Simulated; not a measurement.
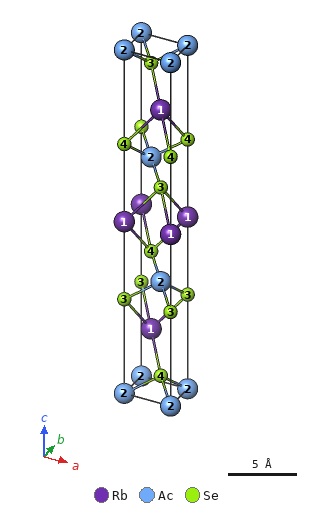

A crystal of RbAcSe2 (built on the NaFeO2 type) (coarse preliminary run), before the relaxation. The picture is a ball-and-stick view of the conventional cell (3 times the calculation's cell), seen slightly off an axis. Lengths and directions refer to the drawn axes.

Case: volume 44.826 Å^3/atom.

Theory: DFT PBEsol, scalar-relativistic, plane waves, PAW.

Input
```yaml
crystal:
  lattice:
    - [2.4246125769, 1.399850724, 8.8047420175]
    - [-2.4246125769, 1.399850724, 8.8047420175]
    - [0.0, -2.799701448, 8.8047420175]
  atoms:
    - { symbol: Rb, position: [0.5, 0.5, 0.5] }
    - { symbol: Ac, position: [0.0, 0.0, 0.0] }
    - { symbol: Se, position: [0.2741420152, 0.2741420152, 0.2741420152] }
    - { symbol: Se, position: [0.7258579848, 0.7258579848, 0.7258579848] }
basis:
  ecutwfc: 600
  ecutrho_ratio: 5
kpoints:
  mp_grid: { grid: [4, 4, 4] }
hamiltonian:
  xc: pbesol
scf:
  occupations: { method: gaussian, width: 0.05 }
output:
  forces: true
  stress: true
  eigenvalues: true
relax:
  f_tol: 0.01
  max_steps: 40
  cell: { stress_tol: 0.1, fix: [volume] }
```

Command:
```bash
dft run input.yaml --threads 4 --pin off --max-ram 4096MiB --backend cpu --events-out ev --progress --plain --runs-dir out
```

**Predict the outcome.**

The largest moves relative to the cell, 0.032 Å, are those of Se3 and Se4. Se3 goes along −c. Ac and Rb stay in place. The drawn cell changes at constant volume: a = b 4.849 → 4.838 Å (−0.2 %), c 26.414 → 26.542 Å (+0.5 %). Among the contacts that change: Rb1–Se3 3.987 → 3.969 Å, Ac2–Se3 3.207 → 3.221 Å. The space group stays R-3m (No. 166). After 2 accepted moves (3 points after the start) the energy has fallen by 1.1 meV per atom. The largest force component goes from 0.12 to 0.0017 eV/Å. Pressure: −3.98 GPa at the start and −4.18 GPa at the end. At 1 point the geometry stayed and the basis and grid were re-selected for the new cell (energy shift of less than 0.05 meV per atom at most each time). The run took 30 s on 4 threads of Arm Neoverse N1, with other jobs on the host, peak memory 1 GiB.

The structure at the end:

```
CELL_PARAMETERS angstrom
2.41879 1.39649 8.84719
-2.41879 1.39649 8.84719
0.00000 -2.79298 8.84719
ATOMIC_POSITIONS crystal
Rb 0.50000 0.50000 0.50000
Ac 0.00000 0.00000 0.00000
Se 0.27292 0.27292 0.27292
Se 0.72708 0.72708 0.72708
```
